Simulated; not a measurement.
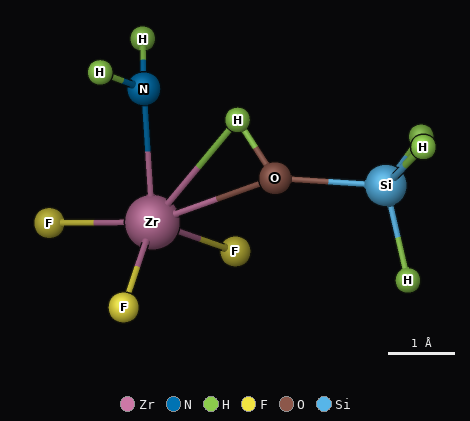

*The structure as given in the input (ball-and-stick view, seen at a tilt). Sticks mark near contacts.*

## ZrSiNH₆OF₃: molecular dynamics (part 1 of 3)

- system: ZrSiNH₆OF₃
- method: RKS PBE/def2-SVP

It belongs to a series of runs on one base structure; here: dynamics from the highest image of the converged band.

### Input file
```yaml
crystal:
  periodic: [false, false, false]
  atoms:
    - { symbol: Zr, position_ang: [-0.027943, 0.147003, 0.049652] }
    - { symbol: "N", position_ang: [-0.178501, -0.159997, 2.175348] }
    - { symbol: H, position_ang: [0.21299, -1.008807, 2.60618] }
    - { symbol: H, position_ang: [0.030096, 0.617731, 2.8173] }
    - { symbol: F, position_ang: [1.887598, 0.056257, -0.085022] }
    - { symbol: F, position_ang: [-0.373115, 1.942258, -0.527981] }
    - { symbol: F, position_ang: [-0.441012, -1.318355, -1.12894] }
    - { symbol: O, position_ang: [-2.226496, -0.116686, 0.760892] }
    - { symbol: Si, position_ang: [-3.664024, -0.912162, 0.316737] }
    - { symbol: H, position_ang: [-3.498038, -2.402191, 0.425506] }
    - { symbol: H, position_ang: [-4.775531, -0.468912, 1.225721] }
    - { symbol: H, position_ang: [-3.957236, -0.519339, -1.097982] }
    - { symbol: H, position_ang: [-1.695086, -0.234598, 1.673591] }
basis:
  gaussian: { orbitals: def2-SVP }
hamiltonian:
  xc: pbe
md:
  timestep: 0.5
  n_steps: 200
  ensemble: nve
  temperature: 100.0
  initial_velocities: maxwell_boltzmann
  seed: 10095
```

Launched with:
```bash
dft run input.yaml --threads 4 --pin off --max-ram 5120MiB --backend cpu --events-out ev --progress --plain --runs-dir out
```

### What the program printed
```
Engine: dft, aarch64-unknown-linux-gnu
Functional definition: PBE
  parameter kappa = 0.804
  parameter beta = 0.06672455060314922
  exchange = pbe_x(kappa = kappa, mu = beta*pi^2/3)
  correlation = pbe_c(beta = beta)
1581 factors; their error is unknown
mean field evaluation 1: about -20909.5914 eV, gradient 9.5e1 eV
mean field evaluation 2: about -20776.6016 eV, gradient 2.6e2 eV
mean field evaluation 4: about -20925.2955 eV, gradient 1.7e1 eV
mean field evaluation 8: about -20925.8374 eV, gradient 2.0e-1 eV
mean field evaluation 16: about -20925.7548 eV, gradient 2.6e-3 eV
mean field -20925.75477316 eV, -769.0073039276 hartree, gradient 6.4e-5 eV, S^2 0.000000; 0 other end points of the search recorded, 0 dependent functions left out
the calculation of the forces begins
reference -20925.75485648 eV, -769.0073069897 hartree; 37, 37 occupied and 112, 112 virtual orbitals, 1581 factors
md step     0: t =     0.00 fs  T =   100.0 K  F+E_penalty+E_count = -20925.75477316 eV  E_kin = 0.142186 eV  conserved = -20925.61258716 eV  (31 SCF iters)
these checks for a lower state are left out or cut short: starts, cluster_reference, orbital_swaps, neighbouring_geometries, increment
1581 factors; their error is unknown
mean field -20925.75335127 eV, -769.0072516740 hartree, gradient 1.1e-5 eV, S^2 0.000000; 0 other end points of the search recorded, 0 dependent functions left out
the calculation of the forces begins
reference -20925.75343463 eV, -769.0072547374 hartree; 37, 37 occupied and 112, 112 virtual orbitals, 1581 factors
md step     1: t =     0.50 fs  T =    99.0 K  F+E_penalty+E_count = -20925.75335127 eV  E_kin = 0.140784 eV  conserved = -20925.61256677 eV  (33 SCF iters)
[... from here on the SCF iterations and repeated set-up lines of each step are left out, up to the last step ...]
md step     2: t =     1.00 fs  T =    96.2 K  F+E_penalty+E_count = -20925.74926120 eV  E_kin = 0.136742 eV  conserved = -20925.61251969 eV  (33 SCF iters)
md step     3: t =     1.50 fs  T =    92.0 K  F+E_penalty+E_count = -20925.74322981 eV  E_kin = 0.130773 eV  conserved = -20925.61245693 eV  (34 SCF iters)
md step     4: t =     2.00 fs  T =    87.1 K  F+E_penalty+E_count = -20925.73623519 eV  E_kin = 0.123844 eV  conserved = -20925.61239151 eV  (34 SCF iters)
md step     5: t =     2.50 fs  T =    82.3 K  F+E_penalty+E_count = -20925.72930385 eV  E_kin = 0.116969 eV  conserved = -20925.61233501 eV  (34 SCF iters)
md step     6: t =     3.00 fs  T =    78.1 K  F+E_penalty+E_count = -20925.72332379 eV  E_kin = 0.111027 eV  conserved = -20925.61229681 eV  (33 SCF iters)
md step     7: t =     3.50 fs  T =    75.0 K  F+E_penalty+E_count = -20925.71890805 eV  E_kin = 0.106629 eV  conserved = -20925.61227899 eV  (26 SCF iters)
md step     8: t =     4.00 fs  T =    73.2 K  F+E_penalty+E_count = -20925.71634258 eV  E_kin = 0.104062 eV  conserved = -20925.61228100 eV  (25 SCF iters)
md step     9: t =     4.50 fs  T =    72.7 K  F+E_penalty+E_count = -20925.71559823 eV  E_kin = 0.103299 eV  conserved = -20925.61229883 eV  (26 SCF iters)
md step    10: t =     5.00 fs  T =    73.2 K  F+E_penalty+E_count = -20925.71639269 eV  E_kin = 0.104065 eV  conserved = -20925.61232752 eV  (26 SCF iters)
md step    11: t =     5.50 fs  T =    74.5 K  F+E_penalty+E_count = -20925.71826808 eV  E_kin = 0.105906 eV  conserved = -20925.61236221 eV  (26 SCF iters)
md step    12: t =     6.00 fs  T =    76.1 K  F+E_penalty+E_count = -20925.72066462 eV  E_kin = 0.108264 eV  conserved = -20925.61240058 eV  (26 SCF iters)
md step    13: t =     6.50 fs  T =    77.7 K  F+E_penalty+E_count = -20925.72297379 eV  E_kin = 0.110534 eV  conserved = -20925.61243942 eV  (33 SCF iters)
md step    14: t =     7.00 fs  T =    78.8 K  F+E_penalty+E_count = -20925.72458689 eV  E_kin = 0.112112 eV  conserved = -20925.61247513 eV  (33 SCF iters)
md step    15: t =     7.50 fs  T =    79.1 K  F+E_penalty+E_count = -20925.72494747 eV  E_kin = 0.112444 eV  conserved = -20925.61250372 eV  (33 SCF iters)
md step    16: t =     8.00 fs  T =    78.1 K  F+E_penalty+E_count = -20925.72361912 eV  E_kin = 0.111100 eV  conserved = -20925.61251907 eV  (33 SCF iters)
md step    17: t =     8.50 fs  T =    75.9 K  F+E_penalty+E_count = -20925.72037660 eV  E_kin = 0.107860 eV  conserved = -20925.61251672 eV  (33 SCF iters)
md step    18: t =     9.00 fs  T =    72.3 K  F+E_penalty+E_count = -20925.71529209 eV  E_kin = 0.102801 eV  conserved = -20925.61249099 eV  (33 SCF iters)
md step    19: t =     9.50 fs  T =    67.8 K  F+E_penalty+E_count = -20925.70880108 eV  E_kin = 0.096359 eV  conserved = -20925.61244241 eV  (32 SCF iters)
md step    20: t =    10.00 fs  T =    62.8 K  F+E_penalty+E_count = -20925.70169306 eV  E_kin = 0.089316 eV  conserved = -20925.61237734 eV  (33 SCF iters)
md step    21: t =    10.50 fs  T =    58.2 K  F+E_penalty+E_count = -20925.69500885 eV  E_kin = 0.082701 eV  conserved = -20925.61230815 eV  (26 SCF iters)
md step    22: t =    11.00 fs  T =    54.6 K  F+E_penalty+E_count = -20925.68984434 eV  E_kin = 0.077593 eV  conserved = -20925.61225106 eV  (26 SCF iters)
md step    23: t =    11.50 fs  T =    52.7 K  F+E_penalty+E_count = -20925.68709915 eV  E_kin = 0.074878 eV  conserved = -20925.61222114 eV  (25 SCF iters)
md step    24: t =    12.00 fs  T =    52.8 K  F+E_penalty+E_count = -20925.68724252 eV  E_kin = 0.075015 eV  conserved = -20925.61222752 eV  (25 SCF iters)
md step    25: t =    12.50 fs  T =    54.8 K  F+E_penalty+E_count = -20925.69017268 eV  E_kin = 0.077903 eV  conserved = -20925.61226989 eV  (25 SCF iters)
md step    26: t =    13.00 fs  T =    58.3 K  F+E_penalty+E_count = -20925.69522207 eV  E_kin = 0.082884 eV  conserved = -20925.61233831 eV  (25 SCF iters)
md step    27: t =    13.50 fs  T =    62.5 K  F+E_penalty+E_count = -20925.70131144 eV  E_kin = 0.088895 eV  conserved = -20925.61241635 eV  (25 SCF iters)
md step    28: t =    14.00 fs  T =    66.6 K  F+E_penalty+E_count = -20925.70720513 eV  E_kin = 0.094719 eV  conserved = -20925.61248622 eV  (25 SCF iters)
md step    29: t =    14.50 fs  T =    69.8 K  F+E_penalty+E_count = -20925.71178841 eV  E_kin = 0.099255 eV  conserved = -20925.61253320 eV  (32 SCF iters)
md step    30: t =    15.00 fs  T =    71.6 K  F+E_penalty+E_count = -20925.71429308 eV  E_kin = 0.101742 eV  conserved = -20925.61255109 eV  (32 SCF iters)
md step    31: t =    15.50 fs  T =    71.6 K  F+E_penalty+E_count = -20925.71441250 eV  E_kin = 0.101873 eV  conserved = -20925.61253951 eV  (33 SCF iters)
md step    32: t =    16.00 fs  T =    70.2 K  F+E_penalty+E_count = -20925.71230516 eV  E_kin = 0.099800 eV  conserved = -20925.61250511 eV  (33 SCF iters)
md step    33: t =    16.50 fs  T =    67.5 K  F+E_penalty+E_count = -20925.70849820 eV  E_kin = 0.096042 eV  conserved = -20925.61245660 eV  (34 SCF iters)
md step    34: t =    17.00 fs  T =    64.2 K  F+E_penalty+E_count = -20925.70374140 eV  E_kin = 0.091337 eV  conserved = -20925.61240451 eV  (26 SCF iters)
md step    35: t =    17.50 fs  T =    60.8 K  F+E_penalty+E_count = -20925.69884717 eV  E_kin = 0.086490 eV  conserved = -20925.61235690 eV  (25 SCF iters)
md step    36: t =    18.00 fs  T =    57.8 K  F+E_penalty+E_count = -20925.69456125 eV  E_kin = 0.082241 eV  conserved = -20925.61232025 eV  (26 SCF iters)
md step    37: t =    18.50 fs  T =    55.7 K  F+E_penalty+E_count = -20925.69147235 eV  E_kin = 0.079177 eV  conserved = -20925.61229555 eV  (26 SCF iters)
md step    38: t =    19.00 fs  T =    54.6 K  F+E_penalty+E_count = -20925.68997548 eV  E_kin = 0.077692 eV  conserved = -20925.61228382 eV  (25 SCF iters)
md step    39: t =    19.50 fs  T =    54.8 K  F+E_penalty+E_count = -20925.69025962 eV  E_kin = 0.077975 eV  conserved = -20925.61228474 eV  (25 SCF iters)
md step    40: t =    20.00 fs  T =    56.3 K  F+E_penalty+E_count = -20925.69231131 eV  E_kin = 0.080013 eV  conserved = -20925.61229811 eV  (26 SCF iters)
md step    41: t =    20.50 fs  T =    58.8 K  F+E_penalty+E_count = -20925.69591698 eV  E_kin = 0.083593 eV  conserved = -20925.61232399 eV  (26 SCF iters)
md step    42: t =    21.00 fs  T =    62.1 K  F+E_penalty+E_count = -20925.70066265 eV  E_kin = 0.088301 eV  conserved = -20925.61236125 eV  (26 SCF iters)
md step    43: t =    21.50 fs  T =    65.8 K  F+E_penalty+E_count = -20925.70594803 eV  E_kin = 0.093539 eV  conserved = -20925.61240870 eV  (33 SCF iters)
md step    44: t =    22.00 fs  T =    69.3 K  F+E_penalty+E_count = -20925.71102570 eV  E_kin = 0.098566 eV  conserved = -20925.61245975 eV  (31 SCF iters)
md step    45: t =    22.50 fs  T =    72.2 K  F+E_penalty+E_count = -20925.71509478 eV  E_kin = 0.102589 eV  conserved = -20925.61250624 eV  (33 SCF iters)
md step    46: t =    23.00 fs  T =    73.8 K  F+E_penalty+E_count = -20925.71743377 eV  E_kin = 0.104895 eV  conserved = -20925.61253839 eV  (34 SCF iters)
md step    47: t =    23.50 fs  T =    73.9 K  F+E_penalty+E_count = -20925.71755490 eV  E_kin = 0.105007 eV  conserved = -20925.61254748 eV  (34 SCF iters)
md step    48: t =    24.00 fs  T =    72.3 K  F+E_penalty+E_count = -20925.71533897 eV  E_kin = 0.102810 eV  conserved = -20925.61252878 eV  (33 SCF iters)
md step    49: t =    24.50 fs  T =    69.4 K  F+E_penalty+E_count = -20925.71110736 eV  E_kin = 0.098624 eV  conserved = -20925.61248332 eV  (34 SCF iters)
md step    50: t =    25.00 fs  T =    65.5 K  F+E_penalty+E_count = -20925.70560058 eV  E_kin = 0.093182 eV  conserved = -20925.61241877 eV  (34 SCF iters)
md step    51: t =    25.50 fs  T =    61.5 K  F+E_penalty+E_count = -20925.69985423 eV  E_kin = 0.087506 eV  conserved = -20925.61234811 eV  (33 SCF iters)
md step    52: t =    26.00 fs  T =    58.2 K  F+E_penalty+E_count = -20925.69499135 eV  E_kin = 0.082704 eV  conserved = -20925.61228709 eV  (34 SCF iters)
md step    53: t =    26.50 fs  T =    56.1 K  F+E_penalty+E_count = -20925.69197611 eV  E_kin = 0.079726 eV  conserved = -20925.61225012 eV  (25 SCF iters)
md step    54: t =    27.00 fs  T =    55.7 K  F+E_penalty+E_count = -20925.69139125 eV  E_kin = 0.079145 eV  conserved = -20925.61224599 eV  (26 SCF iters)
md step    55: t =    27.50 fs  T =    57.0 K  F+E_penalty+E_count = -20925.69330256 eV  E_kin = 0.081027 eV  conserved = -20925.61227531 eV  (25 SCF iters)
md step    56: t =    28.00 fs  T =    59.7 K  F+E_penalty+E_count = -20925.69725024 eV  E_kin = 0.084920 eV  conserved = -20925.61233035 eV  (31 SCF iters)
md step    57: t =    28.50 fs  T =    63.3 K  F+E_penalty+E_count = -20925.70236957 eV  E_kin = 0.089972 eV  conserved = -20925.61239751 eV  (32 SCF iters)
md step    58: t =    29.00 fs  T =    66.9 K  F+E_penalty+E_count = -20925.70760193 eV  E_kin = 0.095140 eV  conserved = -20925.61246171 eV  (32 SCF iters)
md step    59: t =    29.50 fs  T =    69.9 K  F+E_penalty+E_count = -20925.71192968 eV  E_kin = 0.099420 eV  conserved = -20925.61250983 eV  (33 SCF iters)
md step    60: t =    30.00 fs  T =    71.8 K  F+E_penalty+E_count = -20925.71457283 eV  E_kin = 0.102037 eV  conserved = -20925.61253609 eV  (32 SCF iters)
md step    61: t =    30.50 fs  T =    72.1 K  F+E_penalty+E_count = -20925.71509564 eV  E_kin = 0.102557 eV  conserved = -20925.61253896 eV  (33 SCF iters)
md step    62: t =    31.00 fs  T =    71.0 K  F+E_penalty+E_count = -20925.71342895 eV  E_kin = 0.100907 eV  conserved = -20925.61252235 eV  (32 SCF iters)
md step    63: t =    31.50 fs  T =    68.5 K  F+E_penalty+E_count = -20925.70982000 eV  E_kin = 0.097330 eV  conserved = -20925.61249024 eV  (32 SCF iters)
md step    64: t =    32.00 fs  T =    64.9 K  F+E_penalty+E_count = -20925.70475703 eV  E_kin = 0.092308 eV  conserved = -20925.61244869 eV  (31 SCF iters)
md step    65: t =    32.50 fs  T =    60.8 K  F+E_penalty+E_count = -20925.69888316 eV  E_kin = 0.086481 eV  conserved = -20925.61240250 eV  (32 SCF iters)
md step    66: t =    33.00 fs  T =    56.7 K  F+E_penalty+E_count = -20925.69292045 eV  E_kin = 0.080564 eV  conserved = -20925.61235657 eV  (32 SCF iters)
md step    67: t =    33.50 fs  T =    52.9 K  F+E_penalty+E_count = -20925.68759429 eV  E_kin = 0.075279 eV  conserved = -20925.61231524 eV  (26 SCF iters)
md step    68: t =    34.00 fs  T =    50.1 K  F+E_penalty+E_count = -20925.68355579 eV  E_kin = 0.071272 eV  conserved = -20925.61228407 eV  (26 SCF iters)
md step    69: t =    34.50 fs  T =    48.5 K  F+E_penalty+E_count = -20925.68129591 eV  E_kin = 0.069028 eV  conserved = -20925.61226809 eV  (25 SCF iters)
md step    70: t =    35.00 fs  T =    48.4 K  F+E_penalty+E_count = -20925.68106521 eV  E_kin = 0.068794 eV  conserved = -20925.61227093 eV  (26 SCF iters)
md step    71: t =    35.50 fs  T =    49.6 K  F+E_penalty+E_count = -20925.68281579 eV  E_kin = 0.070522 eV  conserved = -20925.61229366 eV  (25 SCF iters)
md step    72: t =    36.00 fs  T =    51.9 K  F+E_penalty+E_count = -20925.68618458 eV  E_kin = 0.073851 eV  conserved = -20925.61233395 eV  (24 SCF iters)
md step    73: t =    36.50 fs  T =    55.0 K  F+E_penalty+E_count = -20925.69053115 eV  E_kin = 0.078145 eV  conserved = -20925.61238600 eV  (25 SCF iters)
md step    74: t =    37.00 fs  T =    58.1 K  F+E_penalty+E_count = -20925.69503098 eV  E_kin = 0.082590 eV  conserved = -20925.61244096 eV  (34 SCF iters)
md step    75: t =    37.50 fs  T =    60.7 K  F+E_penalty+E_count = -20925.69881345 eV  E_kin = 0.086324 eV  conserved = -20925.61248972 eV  (34 SCF iters)
md step    76: t =    38.00 fs  T =    62.3 K  F+E_penalty+E_count = -20925.70111570 eV  E_kin = 0.088593 eV  conserved = -20925.61252300 eV  (34 SCF iters)
md step    77: t =    38.50 fs  T =    62.5 K  F+E_penalty+E_count = -20925.70142773 eV  E_kin = 0.088893 eV  conserved = -20925.61253485 eV  (33 SCF iters)
md step    78: t =    39.00 fs  T =    61.2 K  F+E_penalty+E_count = -20925.69959024 eV  E_kin = 0.087069 eV  conserved = -20925.61252125 eV  (33 SCF iters)
md step    79: t =    39.50 fs  T =    58.6 K  F+E_penalty+E_count = -20925.69583585 eV  E_kin = 0.083350 eV  conserved = -20925.61248604 eV  (33 SCF iters)
md step    80: t =    40.00 fs  T =    55.1 K  F+E_penalty+E_count = -20925.69074530 eV  E_kin = 0.078310 eV  conserved = -20925.61243494 eV  (33 SCF iters)
md step    81: t =    40.50 fs  T =    51.2 K  F+E_penalty+E_count = -20925.68514623 eV  E_kin = 0.072769 eV  conserved = -20925.61237751 eV  (34 SCF iters)
md step    82: t =    41.00 fs  T =    47.6 K  F+E_penalty+E_count = -20925.67996229 eV  E_kin = 0.067638 eV  conserved = -20925.61232391 eV  (33 SCF iters)
md step    83: t =    41.50 fs  T =    44.8 K  F+E_penalty+E_count = -20925.67604854 eV  E_kin = 0.063765 eV  conserved = -20925.61228397 eV  (26 SCF iters)
md step    84: t =    42.00 fs  T =    43.4 K  F+E_penalty+E_count = -20925.67403938 eV  E_kin = 0.061775 eV  conserved = -20925.61226462 eV  (25 SCF iters)
md step    85: t =    42.50 fs  T =    43.6 K  F+E_penalty+E_count = -20925.67423915 eV  E_kin = 0.061970 eV  conserved = -20925.61226934 eV  (24 SCF iters)
md step    86: t =    43.00 fs  T =    45.2 K  F+E_penalty+E_count = -20925.67657192 eV  E_kin = 0.064275 eV  conserved = -20925.61229692 eV  (32 SCF iters)
md step    87: t =    43.50 fs  T =    48.0 K  F+E_penalty+E_count = -20925.68060105 eV  E_kin = 0.068259 eV  conserved = -20925.61234203 eV  (26 SCF iters)
md step    88: t =    44.00 fs  T =    51.5 K  F+E_penalty+E_count = -20925.68561243 eV  E_kin = 0.073216 eV  conserved = -20925.61239639 eV  (32 SCF iters)
md step    89: t =    44.50 fs  T =    55.1 K  F+E_penalty+E_count = -20925.69074290 eV  E_kin = 0.078293 eV  conserved = -20925.61244997 eV  (34 SCF iters)
md step    90: t =    45.00 fs  T =    58.1 K  F+E_penalty+E_count = -20925.69513068 eV  E_kin = 0.082636 eV  conserved = -20925.61249476 eV  (34 SCF iters)
md step    91: t =    45.50 fs  T =    60.2 K  F+E_penalty+E_count = -20925.69805331 eV  E_kin = 0.085530 eV  conserved = -20925.61252336 eV  (33 SCF iters)
md step    92: t =    46.00 fs  T =    60.8 K  F+E_penalty+E_count = -20925.69904132 eV  E_kin = 0.086510 eV  conserved = -20925.61253116 eV  (34 SCF iters)
md step    93: t =    46.50 fs  T =    60.1 K  F+E_penalty+E_count = -20925.69795014 eV  E_kin = 0.085433 eV  conserved = -20925.61251754 eV  (33 SCF iters)
md step    94: t =    47.00 fs  T =    58.0 K  F+E_penalty+E_count = -20925.69498066 eV  E_kin = 0.082497 eV  conserved = -20925.61248336 eV  (33 SCF iters)
md step    95: t =    47.50 fs  T =    55.0 K  F+E_penalty+E_count = -20925.69065493 eV  E_kin = 0.078221 eV  conserved = -20925.61243417 eV  (33 SCF iters)
md step    96: t =    48.00 fs  T =    51.6 K  F+E_penalty+E_count = -20925.68573592 eV  E_kin = 0.073358 eV  conserved = -20925.61237767 eV  (34 SCF iters)
md step    97: t =    48.50 fs  T =    48.4 K  F+E_penalty+E_count = -20925.68110582 eV  E_kin = 0.068783 eV  conserved = -20925.61232329 eV  (25 SCF iters)
md step    98: t =    49.00 fs  T =    45.9 K  F+E_penalty+E_count = -20925.67761588 eV  E_kin = 0.065334 eV  conserved = -20925.61228186 eV  (25 SCF iters)
md step    99: t =    49.50 fs  T =    44.8 K  F+E_penalty+E_count = -20925.67592777 eV  E_kin = 0.063668 eV  conserved = -20925.61225967 eV  (26 SCF iters)
md step   100: t =    50.00 fs  T =    45.1 K  F+E_penalty+E_count = -20925.67639319 eV  E_kin = 0.064132 eV  conserved = -20925.61226132 eV  (25 SCF iters)
md step   101: t =    50.50 fs  T =    46.9 K  F+E_penalty+E_count = -20925.67898684 eV  E_kin = 0.066701 eV  conserved = -20925.61228583 eV  (26 SCF iters)
md step   102: t =    51.00 fs  T =    49.9 K  F+E_penalty+E_count = -20925.68332186 eV  E_kin = 0.070994 eV  conserved = -20925.61232750 eV  (25 SCF iters)
md step   103: t =    51.50 fs  T =    53.7 K  F+E_penalty+E_count = -20925.68873882 eV  E_kin = 0.076362 eV  conserved = -20925.61237704 eV  (33 SCF iters)
md step   104: t =    52.00 fs  T =    57.7 K  F+E_penalty+E_count = -20925.69444588 eV  E_kin = 0.082020 eV  conserved = -20925.61242624 eV  (33 SCF iters)
md step   105: t =    52.50 fs  T =    61.3 K  F+E_penalty+E_count = -20925.69966351 eV  E_kin = 0.087196 eV  conserved = -20925.61246732 eV  (32 SCF iters)
md step   106: t =    53.00 fs  T =    64.2 K  F+E_penalty+E_count = -20925.70374666 eV  E_kin = 0.091251 eV  conserved = -20925.61249523 eV  (32 SCF iters)
md step   107: t =    53.50 fs  T =    65.9 K  F+E_penalty+E_count = -20925.70626139 eV  E_kin = 0.093752 eV  conserved = -20925.61250920 eV  (32 SCF iters)
```

Timing: the PBE/def2-SVP dynamics run behind this (13 atoms in its input) took 8.5 min (wall time) on 4 threads of Arm Neoverse V1, with a peak memory of 0.22 GiB. The host was shared with other jobs. The program was a development build.
